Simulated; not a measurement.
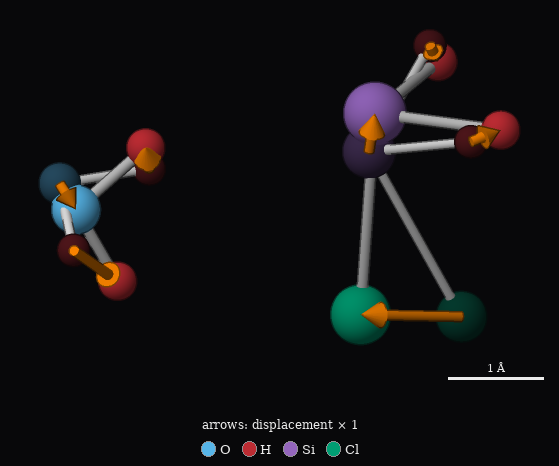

This is a relaxation of SiH4OCl (charge −1). The starting structure is drawn faded, the final one solid; orange arrows show the displacements, at their true length. The two geometries are superimposed by the best rigid fit.

The picture is a ball-and-stick view, seen at a tilt.

All numbers below come from an electronic-structure code, RKS PBE0-D4/def2-TZVPD. (force threshold 0.005 eV/Å; at most 200 steps)

What happened in the run?

Answer. After 45 accepted moves (60 points after the start) the energy has fallen by 0.053 eV. The largest force component goes from 0.65 to 0.0042 eV/Å. The line search rejected the trial steps at points 2, 7, 9, 11, 20, 22, 24, 28 and more of the run. The largest move after the best rigid fit is that of the Cl atom, 1.22 Å. By element the largest moves are Cl 1.22 Å, H 1.14 Å, Si 0.46 Å, O 0.33 Å. Some distances before and after: Cl–Si 2.272 → 2.239 Å, H–O 1.012 → 0.980 Å, H–Si 1.550 → 1.532 Å, H–O 0.972 → 0.964 Å.

Limits of the set-up: the start holds two separate molecules, 2.4 Å apart at their closest, whose relative position is a soft coordinate.

Timing: the PBE0-D4/def2-TZVPD relaxation behind this (7 atoms in its input) needed 3.2 min of wall time on 2 threads (processor not recorded). The program was a development build.
